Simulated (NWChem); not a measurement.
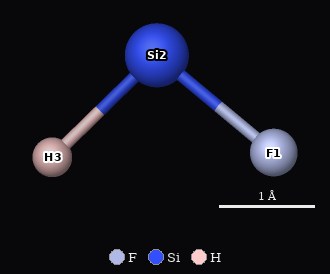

Fig. 1: The structure as given in the input (ball-and-stick view, seen on its broad side; atoms are numbered from 1 in the order of the input). Bond lengths as drawn: F–Si 1.61 Å and H–Si 1.54 Å.

# Single-point calculation of SiHF

The run: single-point calculation of SiHF, SMILES F[SiH]. Method and program: HF/cc-pVDZ, RHF (NWChem 7.3.0).

## The program's output
```
Northwest Computational Chemistry Package (NWChem) 7.3.0
             --------------------------------------------------------

           Job information
           ---------------

    nwchem branch   = 7.3.0
    use scalapack   = T
    input           = mol.nw
    prefix          = mol.
    data base       = ./mol.db
    status          = startup
    nproc           =        1

           Memory information
           ------------------

    heap     =     28835840 doubles =      220.0 Mbytes
    stack    =    115343357 doubles =      880.0 Mbytes
    global   =    144179200 doubles =     1100.0 Mbytes (distinct from heap & stack)
    total    =    288358397 doubles =     2200.0 Mbytes
    verify   = yes
    hardfail = no

           Directory information
           ---------------------

  0 permanent = .
  0 scratch   = .

                                NWChem Input Module
                                -------------------

                                       FHSi
                                       ----

 Scaling coordinates for geometry "geometry" by  1.889725989
 (inverse scale =  0.529177249)

                             Geometry "geometry" -> ""
                             -------------------------

 Output coordinates in angstroms (scale by  1.889725989 to convert to a.u.)

  No.       Tag          Charge          X              Y              Z
 ---- ---------------- ---------- -------------- -------------- --------------
    1 F                    9.0000    -1.08653000     0.04600000    -0.59790000
    2 Si                  14.0000     0.19047000     0.65100000     0.17820000
    3 H                    1.0000     0.89607000    -0.69700000     0.41970000

      Atomic Mass
      -----------

      F                 18.998400
      Si                27.976930
      H                  1.007825

 Effective nuclear repulsion energy (a.u.)      48.1945788398

            Nuclear Dipole moment (a.u.)
            ----------------------------
        X                 Y               Z
 ---------------- ---------------- ----------------
   -11.7467635121    16.6881702051    -4.6611981234

            XYZ format geometry
            -------------------
     3
 geometry
 F                    -1.08653000     0.04600000    -0.59790000
 Si                    0.19047000     0.65100000     0.17820000
 H                     0.89607000    -0.69700000     0.41970000

 ==============================================================================
                                internuclear distances
 ------------------------------------------------------------------------------
       center one      |      center two      | atomic units |  angstroms
 ------------------------------------------------------------------------------
    2 Si               |   1 F                |     3.04656  |     1.61217
    3 H                |   2 Si               |     2.91122  |     1.54055
 ------------------------------------------------------------------------------
                         number of included internuclear distances:          2
 ==============================================================================

 ==============================================================================
                                 internuclear angles
 ------------------------------------------------------------------------------
        center 1       |       center 2       |       center 3       |  degrees
 ------------------------------------------------------------------------------
    1 F                |   2 Si               |   3 H                |    96.31
 ------------------------------------------------------------------------------
                            number of included internuclear angles:          1
 ==============================================================================

 Summary of "ao basis" -> "" (spherical)
 ------------------------------------------------------------------------------
       Tag                 Description            Shells   Functions and Types
 ---------------- ------------------------------  ------  ---------------------
 *                          cc-pVDZ                   on all atoms

                      Basis "ao basis" -> "ao basis" (spherical)
                      -----
  [basis functions not shown]

 Summary of "ao basis" -> "ao basis" (spherical)
 ------------------------------------------------------------------------------
       Tag                 Description            Shells   Functions and Types
 ---------------- ------------------------------  ------  ---------------------
 F                          cc-pVDZ                  6       14   3s2p1d
 Si                         cc-pVDZ                  8       18   4s3p1d
 H                          cc-pVDZ                  3        5   2s1p

                                 NWChem SCF Module
                                 -----------------

                                       FHSi

  ao basis        = "ao basis"
  functions       =    37
  atoms           =     3
  closed shells   =    12
  open shells     =     0
  charge          =   0.00
  wavefunction    = RHF
  input vectors   = atomic
  output vectors  = ./mol.movecs
  use symmetry    = F
  symmetry adapt  = F

 Forming initial guess at       0.1s

 Starting SCF solution at       0.8s

       Final RHF  results
       ------------------

         Total SCF energy =   -388.947548397595
      One-electron energy =   -636.742391162450
      Two-electron energy =    199.600263925007
 Nuclear repulsion energy =     48.194578839848

        Time for solution =     11.8s

 Task  times  cpu:       12.5s     wall:       12.5s
 Total times  cpu:       12.5s     wall:       12.5s
```

This output came from the following input.

## The input
```
start mol
title "FHSi"
memory stack 880 mb heap 220 mb global 1100 mb
geometry units angstrom noautosym nocenter noautoz
  F       -1.086530       0.046000      -0.597900
  Si       0.190470       0.651000       0.178200
  H        0.896070      -0.697000       0.419700
end
basis spherical bse
  * library cc-pVDZ
end
scf
  thresh 1e-08
  maxiter 80
  print low
end
task scf energy
```

Command:
```bash
nwchem mol.nw > mol.out
```

## Results in brief

```json
{"quantity": "outcome", "value": "converged"}
{"quantity": "total energy", "value": "−388.947548 hartree"}
{"quantity": "basis functions", "value": "37"}
{"quantity": "hardware", "value": "1 thread of Intel Xeon @ 2.90GHz (Ice Lake), 16 GiB of memory available, shared host"}
{"quantity": "wall time", "value": "13 s"}
{"quantity": "peak memory", "value": "0.098 GiB"}
```
